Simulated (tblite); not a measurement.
Run report: BBr3 (charge −1), geometry relaxation

System: BBr3, charge −1, multiplicity 2, SMILES Br[B-](Br)Br.
Method: GFN2-xTB geometry optimisation, gas phase (tblite 0.8.0).

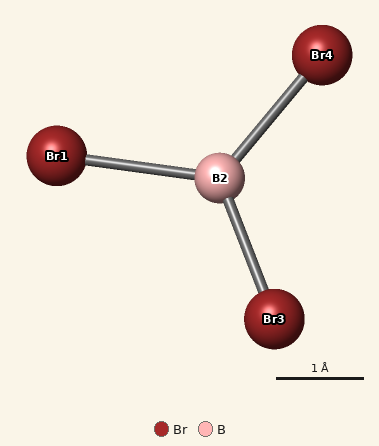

The input geometry (ball-and-stick view, seen at a tilt; atoms are numbered from 1 in the order of the input).

### Input file
```
{"job": {"kind": "relax", "xc": "GFN2-xTB", "basis": "xTB"}, "charge": -1, "multiplicity": 2}
Br     1.886600    -0.357000    -0.295200
B     -0.005600     0.011300    -0.252100
Br    -0.638400     1.698400    -0.746000
Br    -1.200500    -1.333100     0.330900
```

The first line tells a small driver script what to run in tblite; the rest is the geometry in Å.

Run as:
```bash
OMP_NUM_THREADS=1 python <driver script> task.json out
```

### What the program printed
```
step      E/eV     max force
  0    -374.34659    2.064
  1    -374.45311    1.290
  2    -374.55271    0.316
  3    -374.56008    0.172
  4    -374.56114    0.174
  5    -374.56245    0.198
  6    -374.56842    0.439
  7    -374.57815    1.124
  8    -374.58957    0.949
  9    -374.60304    1.063
 10    -374.60248    1.130
 11    -374.64810    1.123
 12    -374.67358    1.145
 13    -374.79151    1.114
 14    -374.81935    0.923
 15    -374.86348    0.593
 16    -374.87981    0.277
 17    -374.88362    0.138
 18    -374.88464    0.117
 19    -374.88557    0.082
 20    -374.88622    0.057
 21    -374.88640    0.055
 22    -374.88661    0.046
 23    -374.88685    0.040
 24    -374.88700    0.021
 25    -374.88703    0.005
```

### Trajectory as extended XYZ (Å, eV, eV/Å), 23 of the 26 frames kept, from step=0 to step=25
```
4
Properties=species:S:1:pos:R:3:forces:R:3 step=0 energy=-374.34659
Br    1.8866   -0.3570   -0.2952    1.1580  -0.2220  -0.0090
B    -0.0056    0.0113   -0.2521    0.5880  -0.4430  -0.0010
Br   -0.6384    1.6984   -0.7460   -0.6870   1.8730  -0.5310
Br   -1.2005   -1.3331    0.3309   -1.0580  -1.2080   0.5410
4
Properties=species:S:1:pos:R:3:forces:R:3 step=1 energy=-374.45311
Br    1.9031   -0.3602   -0.2954    0.8950  -0.1680   0.0020
B     0.0028    0.0050   -0.2521    0.2580  -0.1830  -0.0620
Br   -0.6482    1.7252   -0.7536   -0.4280   1.1740  -0.3210
Br   -1.2156   -1.3503    0.3387   -0.7250  -0.8240   0.3810
4
Properties=species:S:1:pos:R:3:forces:R:3 step=2 energy=-374.55271
Br    1.9411   -0.3673   -0.2953    0.3110  -0.0510   0.0280
B     0.0139   -0.0029   -0.2547   -0.0840   0.0120  -0.1170
Br   -0.6664    1.7752   -0.7672   -0.0690   0.2250  -0.0300
Br   -1.2464   -1.3854    0.3549   -0.1580  -0.1860   0.1180
4
Properties=species:S:1:pos:R:3:forces:R:3 step=3 energy=-374.56008
Br    1.9543   -0.3697   -0.2948    0.1150  -0.0100   0.0410
B     0.0146   -0.0043   -0.2573   -0.1060   0.0140  -0.1350
Br   -0.6714    1.7894   -0.7705    0.0090   0.0240   0.0370
Br   -1.2554   -1.3958    0.3602   -0.0180  -0.0280   0.0580
4
Properties=species:S:1:pos:R:3:forces:R:3 step=5 energy=-374.56245
Br    1.9644   -0.3708   -0.2921   -0.0450   0.0290   0.0650
B     0.0101   -0.0050   -0.2663   -0.0390  -0.0490  -0.1880
Br   -0.6728    1.7963   -0.7696    0.0340  -0.0370   0.0780
Br   -1.2596   -1.4009    0.3656    0.0500   0.0570   0.0450
4
Properties=species:S:1:pos:R:3:forces:R:3 step=6 energy=-374.56842
Br    1.9817   -0.3713   -0.2827   -0.2990   0.1020   0.1280
B    -0.0034   -0.0081   -0.2960    0.1230  -0.2290  -0.3540
Br   -0.6725    1.8055   -0.7622    0.0470  -0.0520   0.1580
Br   -1.2636   -1.4064    0.3785    0.1300   0.1790   0.0680
4
Properties=species:S:1:pos:R:3:forces:R:3 step=7 energy=-374.57815
Br    2.0808   -0.3730   -0.2250   -1.0770   0.2900   0.1420
B    -0.0831   -0.0297   -0.4782    0.4770  -0.6990  -0.4950
Br   -0.6701    1.8585   -0.7154    0.1210  -0.3450   0.4260
Br   -1.2855   -1.4362    0.4562    0.4790   0.7530  -0.0740
4
Properties=species:S:1:pos:R:3:forces:R:3 step=8 energy=-374.58957
Br    2.0213   -0.3714   -0.2581   -0.7240   0.2230   0.2080
B    -0.0393   -0.0172   -0.3744    0.4070  -0.5860  -0.6260
Br   -0.6699    1.8236   -0.7402    0.0530  -0.0470   0.3160
Br   -1.2700   -1.4153    0.4103    0.2640   0.4100   0.1020
4
Properties=species:S:1:pos:R:3:forces:R:3 step=9 energy=-374.60304
Br    2.0380   -0.3710   -0.2466   -0.8410   0.2500   0.2030
B    -0.0565   -0.0226   -0.4121    0.4890  -0.6820  -0.6520
Br   -0.6679    1.8302   -0.7284    0.0500  -0.0560   0.3580
Br   -1.2714   -1.4170    0.4247    0.3020   0.4880   0.0900
4
Properties=species:S:1:pos:R:3:forces:R:3 step=10 energy=-374.60248
Br    2.1098   -0.3674   -0.1930   -1.1050   0.2350  -0.0400
B    -0.1381   -0.0520   -0.5923    0.5880  -0.6130  -0.0120
Br   -0.6569    1.8557   -0.6676    0.0640  -0.4050   0.3150
Br   -1.2727   -1.4166    0.4906    0.4530   0.7820  -0.2630
4
Properties=species:S:1:pos:R:3:forces:R:3 step=11 energy=-374.64810
Br    2.0611   -0.3675   -0.2232   -0.9350   0.2480   0.1270
B    -0.0945   -0.0381   -0.4937    0.6340  -0.7620  -0.5280
Br   -0.6597    1.8317   -0.6961    0.0080  -0.0160   0.3590
Br   -1.2647   -1.4065    0.4506    0.2930   0.5300   0.0420
4
Properties=species:S:1:pos:R:3:forces:R:3 step=13 energy=-374.79151
Br    2.0031   -0.3455   -0.2035   -0.5150   0.0640  -0.0390
B    -0.1256   -0.1071   -0.6187    0.9890  -0.2320  -0.4580
Br   -0.6324    1.7766   -0.6020   -0.1530   0.4620   0.0980
Br   -1.2030   -1.3044    0.4618   -0.3220  -0.2950   0.4000
4
Properties=species:S:1:pos:R:3:forces:R:3 step=14 energy=-374.81935
Br    1.9924   -0.3433   -0.2043   -0.4840   0.0470  -0.0570
B    -0.1135   -0.1183   -0.6344    0.8570  -0.0960  -0.3300
Br   -0.6335    1.7803   -0.5918   -0.1040   0.3210   0.0580
Br   -1.2032   -1.2990    0.4681   -0.2690  -0.2720   0.3290
4
Properties=species:S:1:pos:R:3:forces:R:3 step=15 energy=-374.86348
Br    1.9120   -0.3364   -0.2328    0.4030  -0.0580   0.1580
B    -0.0083   -0.1517   -0.6279   -0.3870   0.2820  -0.3500
Br   -0.6470    1.7977   -0.5771    0.0740   0.0290  -0.0170
Br   -1.2146   -1.2899    0.4755   -0.0910  -0.2520   0.2090
4
Properties=species:S:1:pos:R:3:forces:R:3 step=16 energy=-374.87981
Br    1.9517   -0.3391   -0.2147   -0.2740   0.0100  -0.0390
B    -0.0489   -0.1427   -0.6655    0.1470   0.1400   0.0760
Br   -0.6426    1.8033   -0.5730    0.0730  -0.1080  -0.0340
Br   -1.2181   -1.3019    0.4908    0.0540  -0.0420  -0.0030
4
Properties=species:S:1:pos:R:3:forces:R:3 step=17 energy=-374.88362
Br    1.9416   -0.3390   -0.2195   -0.1340   0.0020   0.0100
B    -0.0387   -0.1406   -0.6531    0.0420   0.1260  -0.0380
Br   -0.6430    1.8013   -0.5766    0.0660  -0.0530  -0.0170
Br   -1.2178   -1.3021    0.4869    0.0270  -0.0740   0.0450
4
Properties=species:S:1:pos:R:3:forces:R:3 step=18 energy=-374.88464
Br    1.9352   -0.3387   -0.2206   -0.0600  -0.0040   0.0240
B    -0.0341   -0.1390   -0.6532   -0.0240   0.1040  -0.0470
Br   -0.6418    1.7998   -0.5762    0.0580  -0.0250  -0.0180
Br   -1.2171   -1.3024    0.4876    0.0260  -0.0750   0.0420
4
Properties=species:S:1:pos:R:3:forces:R:3 step=19 energy=-374.88557
Br    1.9305   -0.3387   -0.2204   -0.0170  -0.0050   0.0260
B    -0.0330   -0.1347   -0.6547   -0.0540   0.0490  -0.0380
Br   -0.6394    1.7979   -0.5765    0.0420   0.0150  -0.0160
Br   -1.2160   -1.3049    0.4892    0.0290  -0.0580   0.0270
4
Properties=species:S:1:pos:R:3:forces:R:3 step=20 energy=-374.88622
Br    1.9276   -0.3389   -0.2190   -0.0080  -0.0010   0.0160
B    -0.0351   -0.1294   -0.6583   -0.0450  -0.0190  -0.0070
Br   -0.6360    1.7965   -0.5768    0.0210   0.0510  -0.0130
Br   -1.2143   -1.3086    0.4917    0.0330  -0.0310   0.0030
4
Properties=species:S:1:pos:R:3:forces:R:3 step=22 energy=-374.88661
Br    1.9264   -0.3392   -0.2169   -0.0310   0.0030   0.0010
B    -0.0395   -0.1274   -0.6613   -0.0080  -0.0400   0.0220
Br   -0.6330    1.7990   -0.5777    0.0080   0.0420  -0.0090
Br   -1.2117   -1.3128    0.4935    0.0310  -0.0050  -0.0130
4
Properties=species:S:1:pos:R:3:forces:R:3 step=23 energy=-374.88685
Br    1.9243   -0.3393   -0.2159   -0.0310   0.0030  -0.0050
B    -0.0422   -0.1275   -0.6616    0.0090  -0.0310   0.0240
Br   -0.6310    1.8021   -0.5789    0.0020   0.0220  -0.0050
Br   -1.2091   -1.3156    0.4940    0.0190   0.0050  -0.0140
4
Properties=species:S:1:pos:R:3:forces:R:3 step=24 energy=-374.88700
Br    1.9218   -0.3393   -0.2156   -0.0170   0.0020  -0.0050
B    -0.0434   -0.1285   -0.6606    0.0120  -0.0120   0.0130
Br   -0.6295    1.8049   -0.5799   -0.0010   0.0050  -0.0010
Br   -1.2067   -1.3175    0.4938    0.0060   0.0060  -0.0070
4
Properties=species:S:1:pos:R:3:forces:R:3 step=25 energy=-374.88703
Br    1.9206   -0.3393   -0.2159   -0.0030   0.0000  -0.0010
B    -0.0430   -0.1291   -0.6597    0.0040  -0.0020   0.0030
Br   -0.6294    1.8057   -0.5802   -0.0010  -0.0010   0.0000
Br   -1.2062   -1.3176    0.4934    0.0000   0.0020  -0.0010
```

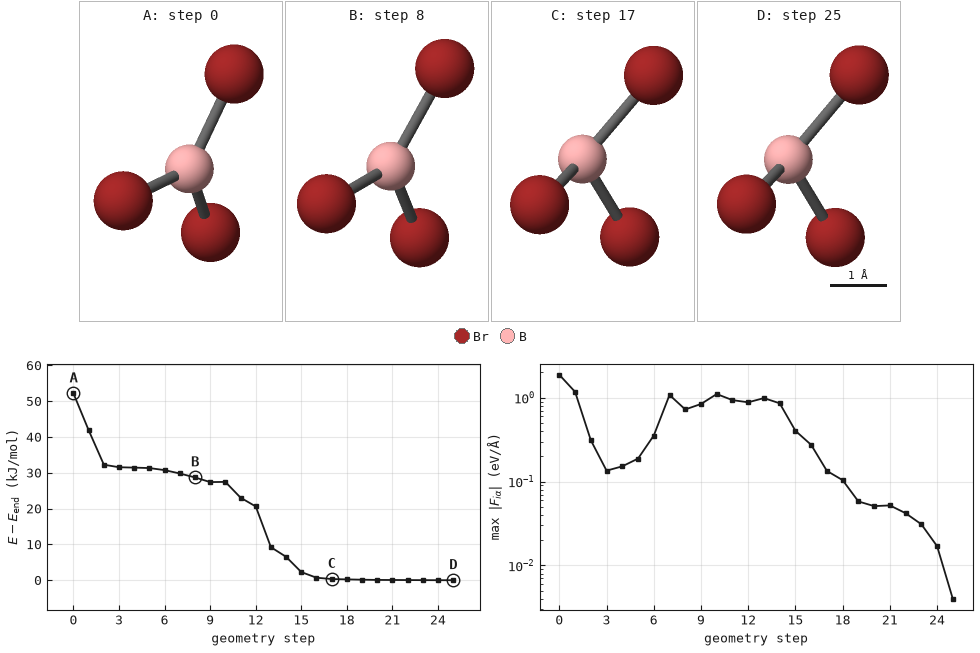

Frames of the relaxation (ball-and-stick view, seen at a tilt) above the curves, on which the letters mark them (steps are counted from 0).

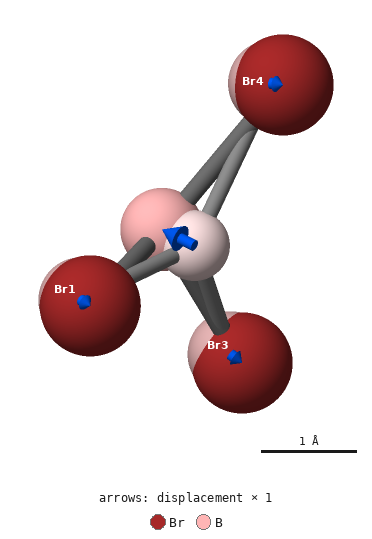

Start (faint) and end (solid) with the displacements as blue arrows, at true length (ball-and-stick view, seen at a tilt). The two geometries are laid on each other by the best rigid fit. The energy falls by 52.1 kJ/mol in 25 geometry steps. The largest force component goes from 1.9 to 0.004 eV/Å. B2 moves most after the best rigid fit: 0.43 Å. Largest moves by element: B 0.43 Å, Br 0.16 Å. Distances before and after: B2–Br3 1.868 → 2.023 Å, B2–Br4 1.891 → 2.024 Å, Br1–B2 1.928 → 2.024 Å. Among the angles that change: Br3–B2–Br4 120.6° → 111.9°, Br1–B2–Br3 119.9° → 111.8°, Br1–B2–Br4 119.4° → 111.8°. (Atoms are counted from 1 in the order of the input.)

### Key numbers

| quantity | value |
| --- | --- |
| outcome | converged |
| total energy | −374.8870 eV |
| hardware | 1 CPU thread, shared host |
| peak memory | 0.57 GiB |

Run time: the GFN2-xTB geometry optimisation behind this (4 atoms in its input) took 0.11 s of wall time on one thread of Intel Xeon at 2.6 GHz. The machine was shared with other jobs, which can slow a run.
